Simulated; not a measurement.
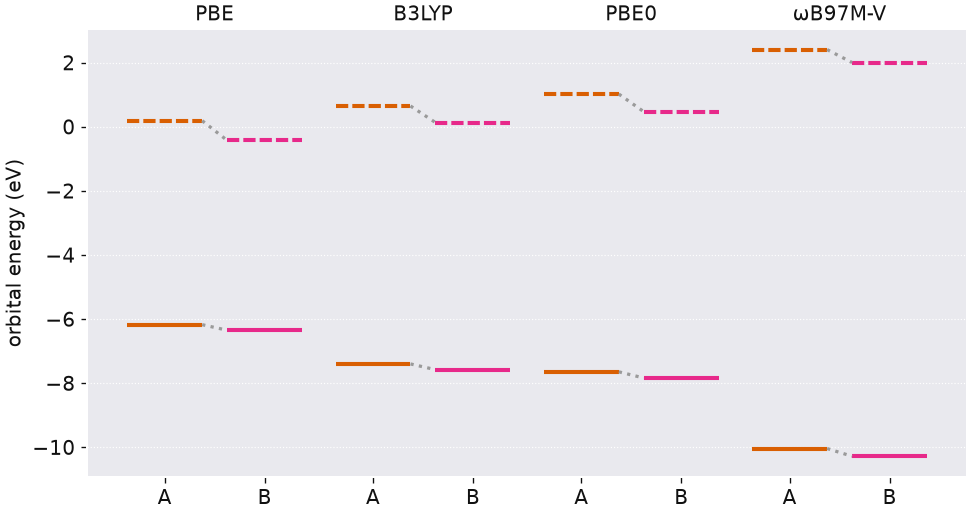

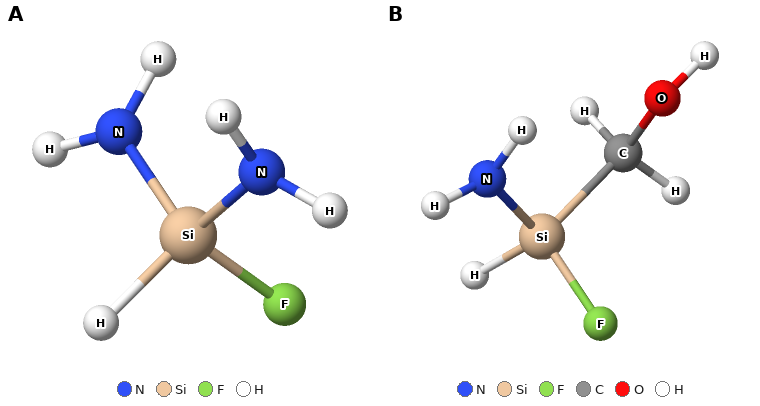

One change: A, SiN₂H₅F (SMILES N[SiH](N)F), becomes B, CH₆FNOSi (SMILES N[Si@H](F)CO). NH₂ on Si is replaced by CH₃O (bound through C). HOMO (solid) and LUMO (dashed) computed in def2-TZVPP at PBE0-D4/def2-TZVP geometries, both minima by their frequencies, gas phase. Empty levels above zero depend strongly on the basis.

**What does the change do to HOMO and LUMO?**

PBE: the HOMO falls by 0.17 eV, the LUMO falls by 0.61 eV, and the separation goes from 6.36 to 5.92 eV. B3LYP: the HOMO falls by 0.18 eV, the LUMO falls by 0.52 eV, and the separation goes from 8.05 to 7.71 eV. PBE0: the HOMO falls by 0.19 eV, the LUMO falls by 0.55 eV, and the separation goes from 8.67 to 8.31 eV. ωB97M-V: the HOMO falls by 0.24 eV, the LUMO falls by 0.40 eV, and the separation goes from 12.45 to 12.28 eV.

**Do the functionals agree on the effect?**

They agree on the direction for both levels; the HOMO shift lies between −0.24 and −0.17 eV and the LUMO shift between −0.61 and −0.40 eV, while the separations themselves differ by up to 6.4 eV between functionals.

Caveats: one conformer of each flexible molecule.
